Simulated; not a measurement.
**Molecular dynamics, with input and output: SiH3F (part 1 of 3)**

The run: molecular dynamics of SiH3F. Method and program: RKS r2SCAN/def2-SVP.

It belongs to a series of runs on one base structure; here: dynamics from the highest image of the converged band. Figures and captions count atoms from 1; the log counts them from 0 in places.

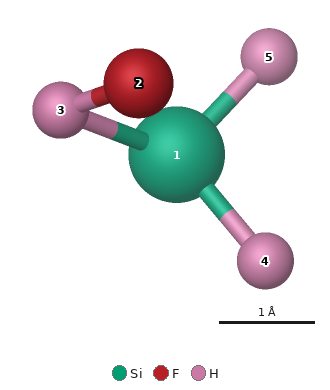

Fig. 1: The structure as given in the input (ball-and-stick view, seen at a tilt; atoms are numbered from 1 in the order of the input).

### Summary

```tsv
quantity	value
outcome	finished
mean temperature over the second half	4704 K
trajectory	200 steps, 100 fs
ensemble	nve
temperature in the input	300.0 K
time step	0.5 fs
potential energy (last step)	−10636.2941 eV
mean-field energy (last step)	−10636.2941 eV
largest force (length of the vector) (last step)	3.488 eV/Å
hardware	1 thread of Intel Xeon (Sapphire Rapids), 32 GiB of memory available, shared host
wall time	3.1 min
peak memory	0.12 GiB
```

### Remarks

So short a trajectory is not equilibrated.

### The input
```yaml
crystal:
  periodic: [false, false, false]
  atoms:
    - { symbol: Si, position_ang: [0.181575, 0.0, -0.417813] }
    - { symbol: F, position_ang: [0.977341, 0.0, 1.404292] }
    - { symbol: H, position_ang: [1.618129, 0.0, 0.47954] }
    - { symbol: H, position_ang: [-0.766972, 1.163071, -0.293159] }
    - { symbol: H, position_ang: [-0.766972, -1.163071, -0.293159] }
basis:
  gaussian: { orbitals: def2-SVP }
hamiltonian:
  xc: r2scan
md:
  timestep: 0.5
  n_steps: 200
  ensemble: nve
  temperature: 300.0
  initial_velocities: maxwell_boltzmann
  seed: 10547
```

Command:
```bash
dft run input.yaml --threads 1 --pin off --max-ram 2048MiB --backend cpu --events-out ev --progress --plain --runs-dir out
```

### Log
```
Engine: dft, x86_64-unknown-linux-gnu
Functional definition: r2SCAN
  parameter k0 = 0.174
  parameter k1 = 0.065
  parameter a1 = 4.9479
  exchange = r2scan_x(k0 = k0, k1 = k1, a1 = a1)
  correlation = r2scan_c
518 factors; their error is unknown
mean field evaluation 1: about -10633.3351 eV, gradient 2.3e1 eV
mean field evaluation 2: about -10629.6570 eV, gradient 5.2e1 eV
mean field evaluation 4: about -10634.2690 eV, gradient 2.4e0 eV
mean field evaluation 8: about -10634.2505 eV, gradient 2.3e-2 eV
mean field -10634.25051335 eV, -390.8014982116 hartree, gradient 9.6e-6 eV, S^2 0.000000; 0 other end points of the search recorded, 0 dependent functions left out
the calculation of the forces begins
reference -10634.25052052 eV, -390.8014984751 hartree; 13, 13 occupied and 34, 34 virtual orbitals, 518 factors
md step     0: t =     0.00 fs  T =   300.0 K  F+E_penalty+E_count = -10634.25051335 eV  E_kin = 0.116334 eV  conserved = -10634.13417935 eV  (26 SCF iters)
these checks for a lower state are left out or cut short: starts, cluster_reference, orbital_swaps, neighbouring_geometries, increment
518 factors; their error is unknown
mean field evaluation 16: about -10634.2882 eV, gradient 8.8e-1 eV
mean field -10634.24878188 eV, -390.8014345812 hartree, gradient 6.6e-6 eV, S^2 0.000000; 0 other end points of the search recorded, 0 dependent functions left out
the calculation of the forces begins
reference -10634.24878906 eV, -390.8014348452 hartree; 13, 13 occupied and 34, 34 virtual orbitals, 518 factors
md step     1: t =     0.50 fs  T =   295.6 K  F+E_penalty+E_count = -10634.24878188 eV  E_kin = 0.114636 eV  conserved = -10634.13414618 eV  (29 SCF iters)
[... from here on the SCF iterations and repeated set-up lines of each step are left out, up to the last step ...]
md step     2: t =     1.00 fs  T =   282.6 K  F+E_penalty+E_count = -10634.24365350 eV  E_kin = 0.109570 eV  conserved = -10634.13408344 eV  (28 SCF iters)
md step     3: t =     1.50 fs  T =   263.2 K  F+E_penalty+E_count = -10634.23606360 eV  E_kin = 0.102061 eV  conserved = -10634.13400228 eV  (28 SCF iters)
md step     4: t =     2.00 fs  T =   240.7 K  F+E_penalty+E_count = -10634.22725580 eV  E_kin = 0.093343 eV  conserved = -10634.13391292 eV  (29 SCF iters)
md step     5: t =     2.50 fs  T =   218.6 K  F+E_penalty+E_count = -10634.21861301 eV  E_kin = 0.084787 eV  conserved = -10634.13382553 eV  (29 SCF iters)
md step     6: t =     3.00 fs  T =   200.5 K  F+E_penalty+E_count = -10634.21149608 eV  E_kin = 0.077747 eV  conserved = -10634.13374880 eV  (29 SCF iters)
md step     7: t =     3.50 fs  T =   189.3 K  F+E_penalty+E_count = -10634.20710893 eV  E_kin = 0.073420 eV  conserved = -10634.13368852 eV  (29 SCF iters)
md step     8: t =     4.00 fs  T =   187.6 K  F+E_penalty+E_count = -10634.20640090 eV  E_kin = 0.072753 eV  conserved = -10634.13364823 eV  (28 SCF iters)
md step     9: t =     4.50 fs  T =   197.0 K  F+E_penalty+E_count = -10634.21000712 eV  E_kin = 0.076378 eV  conserved = -10634.13362906 eV  (29 SCF iters)
md step    10: t =     5.00 fs  T =   218.2 K  F+E_penalty+E_count = -10634.21822952 eV  E_kin = 0.084600 eV  conserved = -10634.13362971 eV  (28 SCF iters)
md step    11: t =     5.50 fs  T =   251.2 K  F+E_penalty+E_count = -10634.23105773 eV  E_kin = 0.097411 eV  conserved = -10634.13364651 eV  (28 SCF iters)
md step    12: t =     6.00 fs  T =   295.4 K  F+E_penalty+E_count = -10634.24822968 eV  E_kin = 0.114556 eV  conserved = -10634.13367375 eV  (28 SCF iters)
md step    13: t =     6.50 fs  T =   349.8 K  F+E_penalty+E_count = -10634.26932904 eV  E_kin = 0.135626 eV  conserved = -10634.13370289 eV  (29 SCF iters)
md step    14: t =     7.00 fs  T =   413.1 K  F+E_penalty+E_count = -10634.29392016 eV  E_kin = 0.160196 eV  conserved = -10634.13372419 eV  (28 SCF iters)
md step    15: t =     7.50 fs  T =   484.8 K  F+E_penalty+E_count = -10634.32171046 eV  E_kin = 0.187984 eV  conserved = -10634.13372653 eV  (29 SCF iters)
md step    16: t =     8.00 fs  T =   564.8 K  F+E_penalty+E_count = -10634.35273032 eV  E_kin = 0.219032 eV  conserved = -10634.13369817 eV  (29 SCF iters)
md step    17: t =     8.50 fs  T =   654.7 K  F+E_penalty+E_count = -10634.38751369 eV  E_kin = 0.253882 eV  conserved = -10634.13363173 eV  (28 SCF iters)
md step    18: t =     9.00 fs  T =   757.4 K  F+E_penalty+E_count = -10634.42723995 eV  E_kin = 0.293719 eV  conserved = -10634.13352130 eV  (25 SCF iters)
md step    19: t =     9.50 fs  T =   878.0 K  F+E_penalty+E_count = -10634.47382266 eV  E_kin = 0.340456 eV  conserved = -10634.13336701 eV  (28 SCF iters)
md step    20: t =    10.00 fs  T =  1023.1 K  F+E_penalty+E_count = -10634.52990964 eV  E_kin = 0.396735 eV  conserved = -10634.13317508 eV  (27 SCF iters)
md step    21: t =    10.50 fs  T =  1201.2 K  F+E_penalty+E_count = -10634.59878038 eV  E_kin = 0.465820 eV  conserved = -10634.13296023 eV  (27 SCF iters)
md step    22: t =    11.00 fs  T =  1421.9 K  F+E_penalty+E_count = -10634.68413234 eV  E_kin = 0.551393 eV  conserved = -10634.13273934 eV  (26 SCF iters)
md step    23: t =    11.50 fs  T =  1694.9 K  F+E_penalty+E_count = -10634.78978126 eV  E_kin = 0.657241 eV  conserved = -10634.13254069 eV  (26 SCF iters)
md step    24: t =    12.00 fs  T =  2029.1 K  F+E_penalty+E_count = -10634.91923815 eV  E_kin = 0.786841 eV  conserved = -10634.13239709 eV  (26 SCF iters)
md step    25: t =    12.50 fs  T =  2431.4 K  F+E_penalty+E_count = -10635.07519369 eV  E_kin = 0.942837 eV  conserved = -10634.13235711 eV  (26 SCF iters)
md step    26: t =    13.00 fs  T =  2904.6 K  F+E_penalty+E_count = -10635.25883017 eV  E_kin = 1.126346 eV  conserved = -10634.13248373 eV  (26 SCF iters)
md step    27: t =    13.50 fs  T =  3445.6 K  F+E_penalty+E_count = -10635.46895751 eV  E_kin = 1.336125 eV  conserved = -10634.13283288 eV  (26 SCF iters)
md step    28: t =    14.00 fs  T =  4042.9 K  F+E_penalty+E_count = -10635.70121521 eV  E_kin = 1.567763 eV  conserved = -10634.13345195 eV  (25 SCF iters)
md step    29: t =    14.50 fs  T =  4676.0 K  F+E_penalty+E_count = -10635.94760201 eV  E_kin = 1.813273 eV  conserved = -10634.13432938 eV  (26 SCF iters)
md step    30: t =    15.00 fs  T =  5315.8 K  F+E_penalty+E_count = -10636.19675444 eV  E_kin = 2.061374 eV  conserved = -10634.13538035 eV  (26 SCF iters)
md step    31: t =    15.50 fs  T =  5927.9 K  F+E_penalty+E_count = -10636.43518128 eV  E_kin = 2.298735 eV  conserved = -10634.13644583 eV  (26 SCF iters)
md step    32: t =    16.00 fs  T =  6477.9 K  F+E_penalty+E_count = -10636.64936670 eV  E_kin = 2.512016 eV  conserved = -10634.13735117 eV  (26 SCF iters)
md step    33: t =    16.50 fs  T =  6937.2 K  F+E_penalty+E_count = -10636.82807949 eV  E_kin = 2.690107 eV  conserved = -10634.13797287 eV  (26 SCF iters)
md step    34: t =    17.00 fs  T =  7287.1 K  F+E_penalty+E_count = -10636.96405350 eV  E_kin = 2.825810 eV  conserved = -10634.13824362 eV  (26 SCF iters)
md step    35: t =    17.50 fs  T =  7521.0 K  F+E_penalty+E_count = -10637.05469590 eV  E_kin = 2.916493 eV  conserved = -10634.13820247 eV  (26 SCF iters)
md step    36: t =    18.00 fs  T =  7642.5 K  F+E_penalty+E_count = -10637.10153571 eV  E_kin = 2.963596 eV  conserved = -10634.13794013 eV  (26 SCF iters)
md step    37: t =    18.50 fs  T =  7662.8 K  F+E_penalty+E_count = -10637.10901862 eV  E_kin = 2.971481 eV  conserved = -10634.13753794 eV  (26 SCF iters)
md step    38: t =    19.00 fs  T =  7597.6 K  F+E_penalty+E_count = -10637.08330075 eV  E_kin = 2.946213 eV  conserved = -10634.13708824 eV  (24 SCF iters)
md step    39: t =    19.50 fs  T =  7463.9 K  F+E_penalty+E_count = -10637.03102324 eV  E_kin = 2.894369 eV  conserved = -10634.13665380 eV  (26 SCF iters)
md step    40: t =    20.00 fs  T =  7277.7 K  F+E_penalty+E_count = -10636.95843435 eV  E_kin = 2.822161 eV  conserved = -10634.13627364 eV  (26 SCF iters)
md step    41: t =    20.50 fs  T =  7052.7 K  F+E_penalty+E_count = -10636.87088084 eV  E_kin = 2.734914 eV  conserved = -10634.13596719 eV  (26 SCF iters)
md step    42: t =    21.00 fs  T =  6799.8 K  F+E_penalty+E_count = -10636.77255188 eV  E_kin = 2.636811 eV  conserved = -10634.13574073 eV  (26 SCF iters)
md step    43: t =    21.50 fs  T =  6526.6 K  F+E_penalty+E_count = -10636.66645106 eV  E_kin = 2.530871 eV  conserved = -10634.13557995 eV  (26 SCF iters)
md step    44: t =    22.00 fs  T =  6238.3 K  F+E_penalty+E_count = -10636.55456294 eV  E_kin = 2.419081 eV  conserved = -10634.13548202 eV  (26 SCF iters)
md step    45: t =    22.50 fs  T =  5937.8 K  F+E_penalty+E_count = -10636.43800651 eV  E_kin = 2.302579 eV  conserved = -10634.13542757 eV  (26 SCF iters)
md step    46: t =    23.00 fs  T =  5626.7 K  F+E_penalty+E_count = -10636.31731169 eV  E_kin = 2.181916 eV  conserved = -10634.13539613 eV  (26 SCF iters)
md step    47: t =    23.50 fs  T =  5305.6 K  F+E_penalty+E_count = -10636.19276878 eV  E_kin = 2.057413 eV  conserved = -10634.13535604 eV  (26 SCF iters)
md step    48: t =    24.00 fs  T =  4975.9 K  F+E_penalty+E_count = -10636.06485313 eV  E_kin = 1.929562 eV  conserved = -10634.13529158 eV  (26 SCF iters)
md step    49: t =    24.50 fs  T =  4640.2 K  F+E_penalty+E_count = -10635.93454379 eV  E_kin = 1.799363 eV  conserved = -10634.13518075 eV  (26 SCF iters)
md step    50: t =    25.00 fs  T =  4303.0 K  F+E_penalty+E_count = -10635.80362439 eV  E_kin = 1.668615 eV  conserved = -10634.13500946 eV  (27 SCF iters)
md step    51: t =    25.50 fs  T =  3971.7 K  F+E_penalty+E_count = -10635.67490246 eV  E_kin = 1.540133 eV  conserved = -10634.13476930 eV  (27 SCF iters)
md step    52: t =    26.00 fs  T =  3656.3 K  F+E_penalty+E_count = -10635.55229435 eV  E_kin = 1.417826 eV  conserved = -10634.13446814 eV  (27 SCF iters)
md step    53: t =    26.50 fs  T =  3369.3 K  F+E_penalty+E_count = -10635.44067280 eV  E_kin = 1.306540 eV  conserved = -10634.13413287 eV  (27 SCF iters)
md step    54: t =    27.00 fs  T =  3124.6 K  F+E_penalty+E_count = -10635.34544730 eV  E_kin = 1.211647 eV  conserved = -10634.13380042 eV  (27 SCF iters)
md step    55: t =    27.50 fs  T =  2935.8 K  F+E_penalty+E_count = -10635.27197779 eV  E_kin = 1.138463 eV  conserved = -10634.13351455 eV  (27 SCF iters)
md step    56: t =    28.00 fs  T =  2814.9 K  F+E_penalty+E_count = -10635.22489110 eV  E_kin = 1.091571 eV  conserved = -10634.13331963 eV  (27 SCF iters)
md step    57: t =    28.50 fs  T =  2770.0 K  F+E_penalty+E_count = -10635.20740784 eV  E_kin = 1.074155 eV  conserved = -10634.13325332 eV  (23 SCF iters)
md step    58: t =    29.00 fs  T =  2804.2 K  F+E_penalty+E_count = -10635.22077135 eV  E_kin = 1.087422 eV  conserved = -10634.13334940 eV  (27 SCF iters)
md step    59: t =    29.50 fs  T =  2914.4 K  F+E_penalty+E_count = -10635.26377187 eV  E_kin = 1.130131 eV  conserved = -10634.13364044 eV  (27 SCF iters)
md step    60: t =    30.00 fs  T =  3089.8 K  F+E_penalty+E_count = -10635.33232859 eV  E_kin = 1.198169 eV  conserved = -10634.13415931 eV  (27 SCF iters)
md step    61: t =    30.50 fs  T =  3311.7 K  F+E_penalty+E_count = -10635.41912668 eV  E_kin = 1.284198 eV  conserved = -10634.13492855 eV  (27 SCF iters)
md step    62: t =    31.00 fs  T =  3552.0 K  F+E_penalty+E_count = -10635.51336380 eV  E_kin = 1.377391 eV  conserved = -10634.13597323 eV  (27 SCF iters)
md step    63: t =    31.50 fs  T =  3773.8 K  F+E_penalty+E_count = -10635.60066573 eV  E_kin = 1.463396 eV  conserved = -10634.13726936 eV  (27 SCF iters)
md step    64: t =    32.00 fs  T =  3933.1 K  F+E_penalty+E_count = -10635.66381723 eV  E_kin = 1.525164 eV  conserved = -10634.13865342 eV  (26 SCF iters)
md step    65: t =    32.50 fs  T =  3986.1 K  F+E_penalty+E_count = -10635.68550417 eV  E_kin = 1.545741 eV  conserved = -10634.13976303 eV  (26 SCF iters)
md step    66: t =    33.00 fs  T =  3904.7 K  F+E_penalty+E_count = -10635.65415623 eV  E_kin = 1.514172 eV  conserved = -10634.13998388 eV  (26 SCF iters)
md step    67: t =    33.50 fs  T =  3698.3 K  F+E_penalty+E_count = -10635.57281153 eV  E_kin = 1.434139 eV  conserved = -10634.13867240 eV  (26 SCF iters)
md step    68: t =    34.00 fs  T =  3433.6 K  F+E_penalty+E_count = -10635.46727360 eV  E_kin = 1.331472 eV  conserved = -10634.13580111 eV  (26 SCF iters)
md step    69: t =    34.50 fs  T =  3230.4 K  F+E_penalty+E_count = -10635.38516172 eV  E_kin = 1.252702 eV  conserved = -10634.13246005 eV  (26 SCF iters)
md step    70: t =    35.00 fs  T =  3217.8 K  F+E_penalty+E_count = -10635.37842676 eV  E_kin = 1.247788 eV  conserved = -10634.13063900 eV  (27 SCF iters)
md step    71: t =    35.50 fs  T =  3462.3 K  F+E_penalty+E_count = -10635.47430366 eV  E_kin = 1.342599 eV  conserved = -10634.13170482 eV  (27 SCF iters)
md step    72: t =    36.00 fs  T =  3922.6 K  F+E_penalty+E_count = -10635.65619013 eV  E_kin = 1.521124 eV  conserved = -10634.13506629 eV  (27 SCF iters)
md step    73: t =    36.50 fs  T =  4470.5 K  F+E_penalty+E_count = -10635.87230100 eV  E_kin = 1.733590 eV  conserved = -10634.13871115 eV  (26 SCF iters)
md step    74: t =    37.00 fs  T =  4960.6 K  F+E_penalty+E_count = -10636.06459604 eV  E_kin = 1.923638 eV  conserved = -10634.14095844 eV  (26 SCF iters)
md step    75: t =    37.50 fs  T =  5293.0 K  F+E_penalty+E_count = -10636.19392246 eV  E_kin = 2.052530 eV  conserved = -10634.14139257 eV  (24 SCF iters)
md step    76: t =    38.00 fs  T =  5433.4 K  F+E_penalty+E_count = -10636.24752882 eV  E_kin = 2.106972 eV  conserved = -10634.14055659 eV  (26 SCF iters)
md step    77: t =    38.50 fs  T =  5398.4 K  F+E_penalty+E_count = -10636.23258512 eV  E_kin = 2.093398 eV  conserved = -10634.13918669 eV  (26 SCF iters)
md step    78: t =    39.00 fs  T =  5229.4 K  F+E_penalty+E_count = -10636.16568228 eV  E_kin = 2.027870 eV  conserved = -10634.13781204 eV  (27 SCF iters)
md step    79: t =    39.50 fs  T =  4971.9 K  F+E_penalty+E_count = -10636.06471103 eV  E_kin = 1.928012 eV  conserved = -10634.13669924 eV  (27 SCF iters)
md step    80: t =    40.00 fs  T =  4664.3 K  F+E_penalty+E_count = -10635.94463629 eV  E_kin = 1.808725 eV  conserved = -10634.13591172 eV  (27 SCF iters)
md step    81: t =    40.50 fs  T =  4334.5 K  F+E_penalty+E_count = -10635.81624846 eV  E_kin = 1.680835 eV  conserved = -10634.13541338 eV  (27 SCF iters)
md step    82: t =    41.00 fs  T =  4000.6 K  F+E_penalty+E_count = -10635.68646569 eV  E_kin = 1.551334 eV  conserved = -10634.13513182 eV  (28 SCF iters)
md step    83: t =    41.50 fs  T =  3673.0 K  F+E_penalty+E_count = -10635.55930734 eV  E_kin = 1.424328 eV  conserved = -10634.13497982 eV  (28 SCF iters)
md step    84: t =    42.00 fs  T =  3358.3 K  F+E_penalty+E_count = -10635.43716412 eV  E_kin = 1.302300 eV  conserved = -10634.13486405 eV  (27 SCF iters)
md step    85: t =    42.50 fs  T =  3062.3 K  F+E_penalty+E_count = -10635.32217881 eV  E_kin = 1.187487 eV  conserved = -10634.13469222 eV  (27 SCF iters)
md step    86: t =    43.00 fs  T =  2793.4 K  F+E_penalty+E_count = -10635.21760469 eV  E_kin = 1.083219 eV  conserved = -10634.13438551 eV  (28 SCF iters)
md step    87: t =    43.50 fs  T =  2565.9 K  F+E_penalty+E_count = -10635.12892322 eV  E_kin = 0.995022 eV  conserved = -10634.13390104 eV  (28 SCF iters)
md step    88: t =    44.00 fs  T =  2401.1 K  F+E_penalty+E_count = -10635.06434835 eV  E_kin = 0.931080 eV  conserved = -10634.13326825 eV  (27 SCF iters)
md step    89: t =    44.50 fs  T =  2325.1 K  F+E_penalty+E_count = -10635.03424431 eV  E_kin = 0.901642 eV  conserved = -10634.13260203 eV  (27 SCF iters)
md step    90: t =    45.00 fs  T =  2365.2 K  F+E_penalty+E_count = -10635.04924901 eV  E_kin = 0.917159 eV  conserved = -10634.13209009 eV  (28 SCF iters)
md step    91: t =    45.50 fs  T =  2541.2 K  F+E_penalty+E_count = -10635.11737127 eV  E_kin = 0.985438 eV  conserved = -10634.13193308 eV  (27 SCF iters)
md step    92: t =    46.00 fs  T =  2859.2 K  F+E_penalty+E_count = -10635.24099285 eV  E_kin = 1.108740 eV  conserved = -10634.13225248 eV  (26 SCF iters)
md step    93: t =    46.50 fs  T =  3306.2 K  F+E_penalty+E_count = -10635.41511428 eV  E_kin = 1.282088 eV  conserved = -10634.13302619 eV  (24 SCF iters)
md step    94: t =    47.00 fs  T =  3851.8 K  F+E_penalty+E_count = -10635.62775779 eV  E_kin = 1.493656 eV  conserved = -10634.13410211 eV  (27 SCF iters)
md step    95: t =    47.50 fs  T =  4453.6 K  F+E_penalty+E_count = -10635.86231305 eV  E_kin = 1.727032 eV  conserved = -10634.13528114 eV  (27 SCF iters)
md step    96: t =    48.00 fs  T =  5065.2 K  F+E_penalty+E_count = -10636.10059826 eV  E_kin = 1.964178 eV  conserved = -10634.13642018 eV  (27 SCF iters)
md step    97: t =    48.50 fs  T =  5641.4 K  F+E_penalty+E_count = -10636.32511923 eV  E_kin = 2.187623 eV  conserved = -10634.13749598 eV  (26 SCF iters)
md step    98: t =    49.00 fs  T =  6140.3 K  F+E_penalty+E_count = -10636.51966920 eV  E_kin = 2.381095 eV  conserved = -10634.13857389 eV  (26 SCF iters)
md step    99: t =    49.50 fs  T =  6521.3 K  F+E_penalty+E_count = -10636.66857786 eV  E_kin = 2.528836 eV  conserved = -10634.13974183 eV  (26 SCF iters)
md step   100: t =    50.00 fs  T =  6743.1 K  F+E_penalty+E_count = -10636.75580509 eV  E_kin = 2.614853 eV  conserved = -10634.14095247 eV  (26 SCF iters)
md step   101: t =    50.50 fs  T =  6767.0 K  F+E_penalty+E_count = -10636.76597256 eV  E_kin = 2.624101 eV  conserved = -10634.14187136 eV  (26 SCF iters)
md step   102: t =    51.00 fs  T =  6569.8 K  F+E_penalty+E_count = -10636.68944835 eV  E_kin = 2.547647 eV  conserved = -10634.14180175 eV  (26 SCF iters)
md step   103: t =    51.50 fs  T =  6169.3 K  F+E_penalty+E_count = -10636.53230208 eV  E_kin = 2.392349 eV  conserved = -10634.13995286 eV  (26 SCF iters)
md step   104: t =    52.00 fs  T =  5649.6 K  F+E_penalty+E_count = -10636.32697007 eV  E_kin = 2.190802 eV  conserved = -10634.13616784 eV  (26 SCF iters)
```
